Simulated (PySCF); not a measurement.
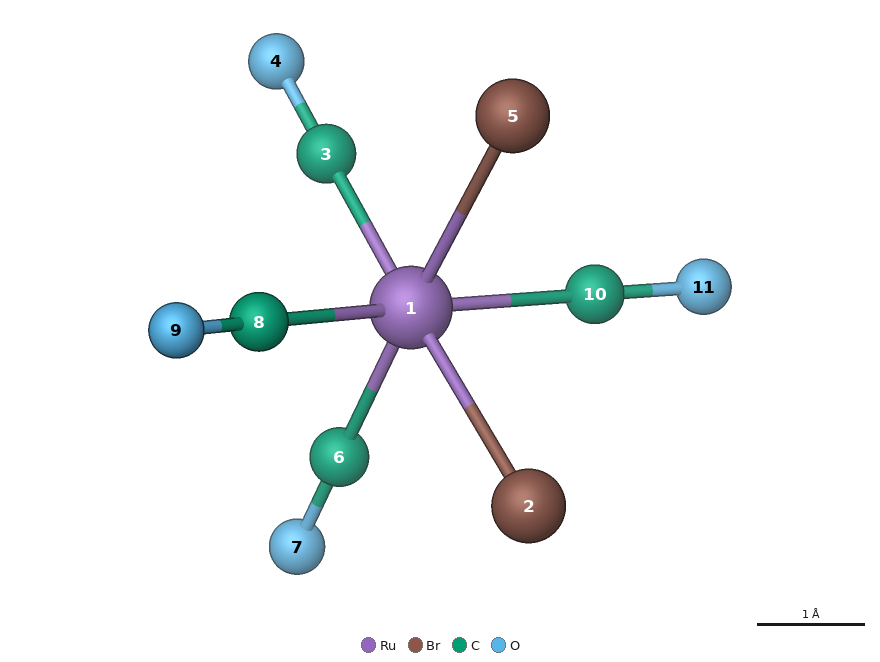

The view is orthographic, and the bar gives the scale. The species is neutral and a spin singlet. Computed geometry: PBE0-D3(BJ)/def2-SVP optimisation. No frequency run is at hand to confirm it as a minimum.

Reconstruct the coordinates (Å) as seen: x to the right, y up, z towards the viewer, origin at the mean of the atomic positions.

```xyz
11
C4Br2O4Ru
Ru   0.08   0.00   0.12
Br   1.19  -1.87   1.45
C   -0.71   1.44  -0.83
O   -1.18   2.31  -1.40
Br   1.04   1.80   1.64
C   -0.59  -1.41  -0.98
O   -0.99  -2.25  -1.63
C   -1.35  -0.14   1.46
O   -2.12  -0.22   2.27
C    1.81   0.12  -0.81
O    2.83   0.19  -1.28
```

The PBE0-D3(BJ)/def2-SVP geometry optimisation behind this (11 atoms in its input) took 8 min of wall time on one thread of Arm Neoverse V1, with a peak memory of 1.3 GiB. The host was shared with other jobs.
